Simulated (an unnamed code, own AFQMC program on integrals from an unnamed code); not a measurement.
# SbH3+ (doublet): AFQMC on the coupled-cluster ladder, def2-SVP, part 2 of 2

unnamed code, Gaussian basis, and an in-house AFQMC program on its integrals; all values are calculated; def2-SVP, frozen cores. Earlier steps stand in the parts before.

## Step 13: Phaseless AFQMC, single-determinant trial on UHF

It reads the integrals that the CCSD(T) run on this determinant wrote.

Command:

```sh
$ afqmc ham --method phaseless --trial hf --walkers 120 --populations 1 --least-time 40 --time-step 0.005 --steps-per-block 20 --equilibration-blocks 112 --max-blocks 600 --target-error 0.0009600000000000001 --factor-cut 1e-05 --start spin_pure --seed 3972 --taylor-order 6
```

What it wrote:

```text
orbitals 32  electrons 4 3  factors 263 of 487
reference energy -240.66638112 Eh
CCSD correlation -0.11082173 Eh in 10 cycles, weight of the determinant in the CISD state 0.9285
energy of the start -240.666400 Eh
 block  time / (1/Eh)  mean weight  energy / Eh
     1     0.100  1.0002  -240.683920
     2     0.200  1.0011  -240.700363
     3     0.300  1.0004  -240.712830
     4     0.400  1.0010  -240.722204
     5     0.500  1.0012  -240.729628
     6     0.600  1.0008  -240.735494
     7     0.700  1.0000  -240.737631
     8     0.800  0.9993  -240.738788
     9     0.900  1.0007  -240.743790
    10     1.000  1.0001  -240.746899
    14     1.400  0.9992  -240.759129
    27     2.700  0.9990  -240.761529
    40     4.000  0.9996  -240.781660
    53     5.300  1.0009  -240.779792
    66     6.600  0.9997  -240.773470
    79     7.900  1.0002  -240.778425
    92     9.200  1.0002  -240.771907
   105    10.500  0.9993  -240.770149
   118    11.800  0.9996  -240.781968
   131    13.100  1.0004  -240.773477
   144    14.400  1.0002  -240.771599
   157    15.700  0.9994  -240.777897
   170    17.000  1.0008  -240.785283
   183    18.300  0.9993  -240.789897
   196    19.600  1.0009  -240.783280
   209    20.900  0.9996  -240.770278
   222    22.200  1.0001  -240.775260
   235    23.500  0.9999  -240.782348
   248    24.800  0.9998  -240.787219
   261    26.100  0.9993  -240.780080
   274    27.400  0.9996  -240.785087
   287    28.700  0.9998  -240.770716
   300    30.000  1.0003  -240.782193
   313    31.300  1.0007  -240.772661
   326    32.600  0.9998  -240.767364
   339    33.900  0.9998  -240.790275
   352    35.200  0.9982  -240.804938
   365    36.500  1.0006  -240.780790
   378    37.800  1.0004  -240.775256
   391    39.100  1.0015  -240.794777
   404    40.400  1.0009  -240.785991
   417    41.700  1.0005  -240.773596
   430    43.000  1.0000  -240.782474
   443    44.300  1.0006  -240.793793
   456    45.600  1.0000  -240.777198
   469    46.900  0.9993  -240.788195
   482    48.200  0.9987  -240.768616
   495    49.500  1.0003  -240.785350
   508    50.800  1.0009  -240.782299
   521    52.100  0.9995  -240.784143
blocks merged  error / Eh  count
     1  0.000369  420
     2  0.000496  210
     4  0.000639  105
     8  0.000809  52
    16  0.000905  26
    32  0.000982  13
energy -240.780477 +/- 0.000905 Eh
```

Energy -6551.9706 ± 0.0246 eV. Caveats: constraint bias not in the error.

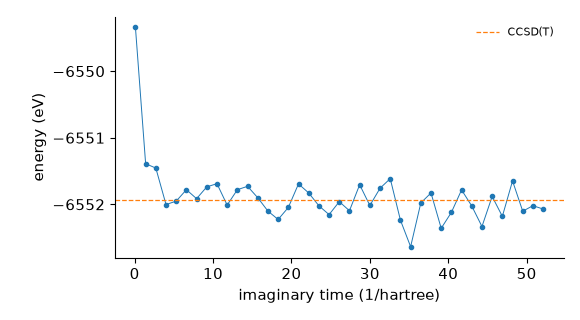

Block energies along the walk.

## Step 14: Free-projection AFQMC, CISD trial on UHF

It reads the integrals that the CCSD(T) run on this determinant wrote.

Command:

```sh
$ afqmc ham --method free --trial cisd --walkers 60 --time-step 0.03 --max-blocks 80 --target-error 0.00032 --factor-cut 1e-05 --seed 7739 --times 0,0.3,0.6,1.2,1.8,2.4,3.6,4.8,6 --taylor-order 8
```

What it wrote:

```text
orbitals 32  electrons 4 3  factors 263 of 487
reference energy -240.66638112 Eh
CCSD correlation -0.11082173 Eh in 10 cycles, weight of the determinant in the CISD state 0.9285
repeat  energy at the last time / Eh  error
    10  -240.780375  0.000468
    20  -240.780199  0.000288
    30  -240.780363  0.000228
time / (1/Eh)  energy / Eh  error  mean overlap
  0.00  -240.777255  0.000059  1.0780
  0.30  -240.778572  0.000090  1.0747
  0.60  -240.779178  0.000105  1.0824
  1.20  -240.779856  0.000089  1.0821
  1.80  -240.780078  0.000131  1.0847
  2.40  -240.779953  0.000116  1.0899
  3.60  -240.780113  0.000206  1.1008
  4.80  -240.779612  0.000147  1.1360
  6.00  -240.780270  0.000237  1.1341
energy -240.780270 +/- 0.000237 Eh
```

Energy -6551.9649 ± 0.0064 eV. Caveats: remainder of the start not in the error.

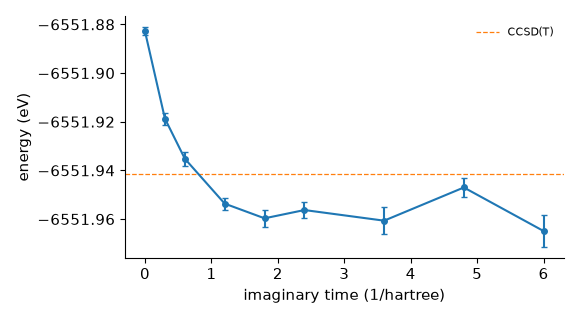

Energy against projection time, with error bars.

## Step 15: Phaseless AFQMC, CISD trial on UHF (settings varied)

It reads the integrals that the CCSD(T) run on this determinant wrote.

Command:

```sh
$ afqmc ham --method phaseless --trial cisd --walkers 20 --populations 1 --least-time 40 --time-step 0.0025 --steps-per-block 5 --equilibration-blocks 800 --max-blocks 1600 --target-error 0.00064 --factor-cut 1e-05 --start determinant --seed 3753 --taylor-order 8
```

What it wrote:

```text
orbitals 32  electrons 4 3  factors 263 of 487
reference energy -240.66638112 Eh
CCSD correlation -0.11082173 Eh in 10 cycles, weight of the determinant in the CISD state 0.9285
energy of the start -240.777203 Eh
 block  time / (1/Eh)  mean weight  energy / Eh
     1     0.013  0.9995  -240.777113
     2     0.025  1.0002  -240.777049
     3     0.037  1.0003  -240.776988
     4     0.050  0.9995  -240.776915
     5     0.062  1.0008  -240.776867
     6     0.075  1.0004  -240.776837
     7     0.088  1.0004  -240.776780
     8     0.100  0.9992  -240.776749
     9     0.112  1.0001  -240.776720
    10     0.125  0.9998  -240.776684
    61     0.762  1.0001  -240.777046
   121     1.512  1.0008  -240.778857
   181     2.263  1.0003  -240.778277
   241     3.013  1.0008  -240.778434
   301     3.763  0.9991  -240.777248
   361     4.513  1.0001  -240.778776
   421     5.263  1.0001  -240.781401
   481     6.013  0.9986  -240.781914
   541     6.763  1.0010  -240.779098
   601     7.512  0.9998  -240.778190
   661     8.263  0.9996  -240.779119
   721     9.012  1.0008  -240.780690
   781     9.763  1.0000  -240.780055
   841    10.512  1.0014  -240.780364
   901    11.262  1.0010  -240.780877
   961    12.012  0.9999  -240.779878
  1021    12.763  1.0004  -240.781223
  1081    13.513  0.9983  -240.781199
  1141    14.262  1.0000  -240.779481
  1201    15.012  0.9992  -240.783162
  1261    15.762  1.0011  -240.779776
  1321    16.513  1.0010  -240.783957
  1381    17.262  0.9997  -240.784196
  1441    18.012  1.0013  -240.780565
  1501    18.762  0.9992  -240.776742
  1561    19.513  0.9984  -240.778627
  1621    20.263  1.0001  -240.779683
  1681    21.012  1.0014  -240.781344
  1741    21.762  1.0005  -240.777913
  1801    22.513  0.9999  -240.778952
  1861    23.262  0.9986  -240.779741
  1921    24.013  0.9989  -240.779823
  1981    24.762  0.9995  -240.780406
  2041    25.512  1.0000  -240.782786
  2101    26.263  0.9996  -240.781263
  2161    27.012  1.0007  -240.780106
  2221    27.763  0.9999  -240.781013
  2281    28.512  1.0002  -240.778028
  2341    29.262  0.9995  -240.777548
blocks merged  error / Eh  count
     1  0.000054  1600
     2  0.000076  800
     4  0.000105  400
     8  0.000147  200
    16  0.000201  100
    32  0.000261  50
    64  0.000338  25
   128  0.000471  12
energy -240.780479 +/- 0.000338 Eh
```

Energy -6551.9706 ± 0.0092 eV. The run doesn't count as converged. Caveats: constraint bias not in the error; error not settled. The error still grows with block length (0.0071 to 0.0128 eV), so the bar may be too small.

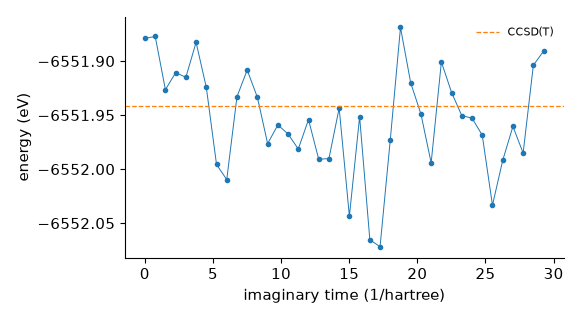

Block energies along the walk.

## Step 16: AFQMC on the ladder

On the UHF determinant, counted from CCSDT(Q) (a yardstick, not exact):

```csv
level,energy (eV),from CCSDT(Q) (kcal/mol),statistical error (kcal/mol)
HF,-6548.8659,+71.36,
MP2,-6551.2043,+17.43,
CCSD,-6551.8815,+1.82,
CCSD(T),-6551.9415,+0.44,
CCSDT(Q),-6551.9604,0.00,
"Phaseless AFQMC, CISD trial, step 0.005, 60 walkers",-6551.9564,+0.09,0.08
"Phaseless AFQMC, single-determinant trial, step 0.005, 120 walkers",-6551.9706,-0.23,0.57
"Free-projection AFQMC, CISD trial, step 0.03, 60 walkers",-6551.9649,-0.10,0.15
```

The functionals' totals stand on their own zeros and serve differences with other points: PBE -6575.965 eV; r2SCAN -6578.815 eV; PBE0 -6576.430 eV; B3LYP -6578.627 eV; wB97M-V -6574.885 eV; B2PLYP -6568.391 eV.

## Step 17: Summary of results

What follows sums up all 2 parts.

```
                                                      quantity                  value
                                  CCSD(T) on UHF from CCSDT(Q)         +0.44 kcal/mol
              Phaseless AFQMC, CISD trial on UHF from CCSDT(Q)  +0.09 ± 0.08 kcal/mol
Phaseless AFQMC, single-determinant trial on UHF from CCSDT(Q)  -0.23 ± 0.57 kcal/mol
        Free-projection AFQMC, CISD trial on UHF from CCSDT(Q)  -0.10 ± 0.15 kcal/mol
```

**Reading.** On UHF the phaseless walk with the CISD trial lies +0.09 kcal/mol from CCSDT(Q), within three error bars. Free projection has no constraint; at the last time it gives -0.10 ± 0.15 kcal/mol, and from a start that isn't spin pure other spins can mix in. Error bars are statistical and leave out the constraint, the time step and what remains of the start. Sb carries a core potential, and spin-orbit coupling is left out.
